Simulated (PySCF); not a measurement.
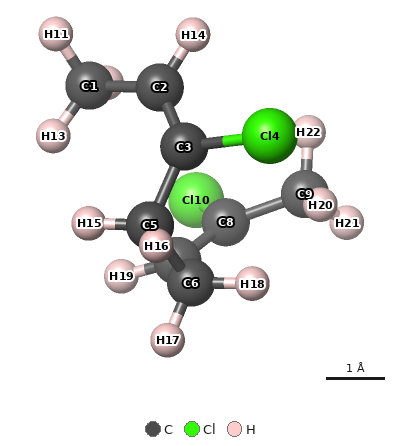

Figure 1. The structure (ball-and-stick view, seen at a tilt; atoms are numbered from 1 in the order of the input). Bond lengths as drawn: C–C 1.32 to 1.54 Å, C–Cl 1.75 Å and C–H 1.08 to 1.09 Å.

## NMR shielding calculation of C₈H₁₂Cl₂

- system: C₈H₁₂Cl₂
- method: GIAO PW91/6-31G* NMR shielding, non-relativistic, gas phase (PySCF 2.14.0)

The geometry comes from this level: GFN2-xTB. Figures and captions count atoms from 1; the log counts them from 0 in places.

Log:
```
coarse grid: 19376 points
cycle   1  E = -1232.2185353940  dE =  9.415e-01  |g| = 6.841e-01  |ddm| = 4.506e+00
cycle   2  E = -1232.0543151685  dE =  1.642e-01  |g| = 1.029e+00  |ddm| = 1.869e+00
cycle   3  E = -1232.3303825743  dE = -2.761e-01  |g| = 2.504e-01  |ddm| = 1.313e+00
cycle   4  E = -1232.3477850489  dE = -1.740e-02  |g| = 6.538e-02  |ddm| = 3.341e-01
cycle   5  E = -1232.3487496531  dE = -9.646e-04  |g| = 2.305e-02  |ddm| = 9.465e-02
cycle   6  E = -1232.3488771254  dE = -1.275e-04  |g| = 8.376e-03  |ddm| = 3.542e-02
cycle   7  E = -1232.3488920589  dE = -1.493e-05  |g| = 3.761e-03  |ddm| = 1.148e-02
cycle   8  E = -1232.3488956046  dE = -3.546e-06  |g| = 1.176e-03  |ddm| = 4.863e-03
final grid: 177624 points
cycle   9  E = -1232.2253287454  dE = -6.974e-05  |g| = 1.305e-02  |ddm| = 4.940e-02
cycle  10  E = -1232.2252629289  dE =  6.582e-05  |g| = 2.036e-02  |ddm| = 3.377e-02
cycle  11  E = -1232.2253715644  dE = -1.086e-04  |g| = 2.985e-03  |ddm| = 2.341e-02
cycle  12  E = -1232.2253738473  dE = -2.283e-06  |g| = 1.038e-03  |ddm| = 4.120e-03
cycle  13  E = -1232.2253741257  dE = -2.784e-07  |g| = 2.598e-04  |ddm| = 1.419e-03
cycle  14  E = -1232.2253741433  dE = -1.754e-08  |g| = 6.540e-05  |ddm| = 3.459e-04
cycle  15  E = -1232.2253741443  dE = -1.052e-09  |g| = 2.207e-05  |ddm| = 9.805e-05
cycle  16  E = -1232.2253741444  dE = -9.459e-11  |g| = 1.100e-05  |ddm| = 2.835e-05
```

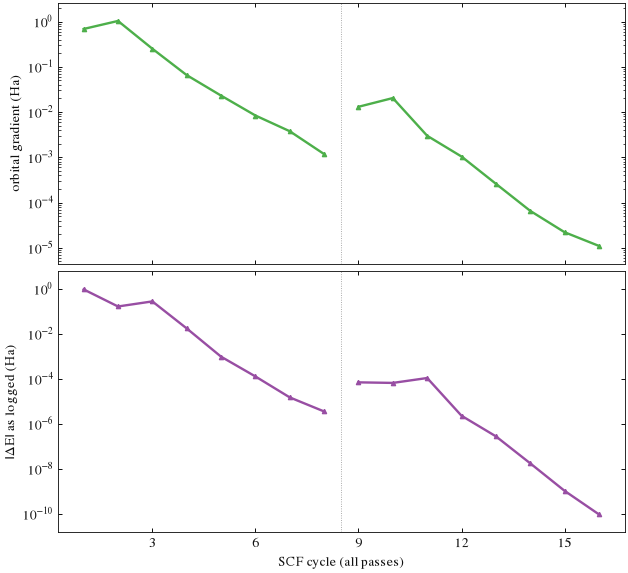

Figure 2. Convergence of the self-consistent field: orbital gradient and size of the energy change against the SCF cycle. The dotted line marks the change from a coarse to the final integration grid. The first 8 cycles use a coarse grid, the final grid takes over at cycle 9, and the field converges after 16 cycles in all.

```
converged SCF energy = -1232.2253741444

GIAO shielding tensors (ppm)
atom      isotropic    diamagn.    paramagn.     s11        s22        s33       span
  0 C      173.887     252.266     -78.379    160.247    174.553    186.863     26.616
  1 C       71.733     254.567    -182.834    -13.892     79.267    149.823    163.714
  2 C       63.713     256.414    -192.701    -13.701     94.931    109.910    123.611
  3 Cl     700.190    1148.562    -448.372    503.332    592.463   1004.775    501.443
  4 C      155.567     250.069     -94.502    138.346    161.009    167.345     28.999
  5 C      161.152     248.874     -87.721    145.534    166.500    171.423     25.888
  6 C       73.692     256.816    -183.124     -8.793     85.448    144.420    153.213
  7 C       59.788     253.989    -194.201    -18.190     86.470    111.084    129.274
  8 C      169.360     253.609     -84.249    157.059    163.027    187.994     30.936
  9 Cl     678.599    1146.792    -468.193    503.342    535.523    996.931    493.589
 10 H       30.739      29.200       1.539     26.423     28.248     37.547     11.125
 11 H       30.416      31.869      -1.453     25.650     30.358     35.239      9.590
 12 H       30.752      33.507      -2.755     27.560     31.659     33.036      5.476
 13 H       26.525      31.711      -5.187     23.301     25.991     30.281      6.980
 14 H       29.722      32.998      -3.276     26.564     28.784     33.818      7.254
 15 H       30.099      30.377      -0.278     25.657     29.206     35.433      9.776
 16 H       30.140      29.940       0.201     25.653     28.332     36.436     10.783
 17 H       29.713      32.680      -2.967     27.837     28.959     32.344      4.507
 18 H       26.783      32.320      -5.536     23.577     26.780     29.993      6.416
 19 H       29.970      33.517      -3.547     25.160     30.463     34.286      9.126
 20 H       30.611      29.265       1.346     26.273     28.925     36.635     10.363
 21 H       30.617      32.023      -1.406     28.458     29.049     34.345      5.887
```

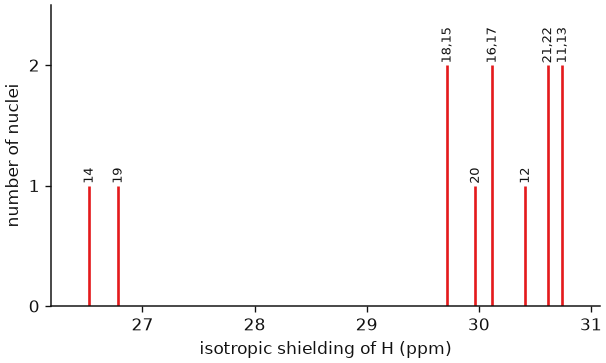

Figure 3. Isotropic shieldings of the hydrogen nuclei in this fixed geometry, labelled by atom number; shielding grows to the right, so chemical shift grows to the left. The least shielded is H14 (26.5 ppm), the most shielded H13 (30.8 ppm).

This output came from the following input.

The input:
```
{"job": {"xc": "PW91", "basis": "6-31G*", "kind": "nmr", "pop": false}, "charge": 0, "multiplicity": 1}
C      2.191369     0.795708     0.797542
C      1.463499     0.991683    -0.489541
C      0.822651     0.062245    -1.182594
Cl     0.007781     0.536917    -2.652620
C      0.636120    -1.383419    -0.853066
C     -0.732497    -1.620141    -0.183540
C     -0.791891    -0.929235     1.142215
C     -1.360900     0.241840     1.385604
C     -2.118459     1.129789     0.461456
Cl    -1.256235     0.888135     3.004467
H      3.183484     1.239661     0.731373
H      1.654220     1.303143     1.598295
H      2.288693    -0.251648     1.062538
H      1.472906     2.006010    -0.865328
H      1.430302    -1.716965    -0.185053
H      0.686638    -1.973108    -1.770102
H     -0.864345    -2.693062    -0.032509
H     -1.519656    -1.269845    -0.849626
H     -0.270989    -1.431303     1.945663
H     -2.105247     0.744269    -0.552289
H     -3.151441     1.223929     0.795653
H     -1.676414     2.124783     0.461175
```

The first line tells a small driver script what to run in PySCF; the rest is the geometry in Å.

Launch command:
```bash
OMP_NUM_THREADS=1 python <driver script> task.json out
```

Results in brief:

- outcome: converged
- total energy: −1232.225374 hartree
- HOMO: −5.62 eV
- LUMO: −0.63 eV
- dipole moment: 1.20 D
- isotropic shielding, C: 59.8 to 173.9 ppm
- isotropic shielding, Cl: 678.6 to 700.2 ppm
- isotropic shielding, H: 26.5 to 30.8 ppm
- hardware: 1 CPU thread, shared host
- wall time: 57 s
- peak memory: 0.98 GiB

Hardware: one thread of Arm Neoverse V1. The machine was shared with other jobs.
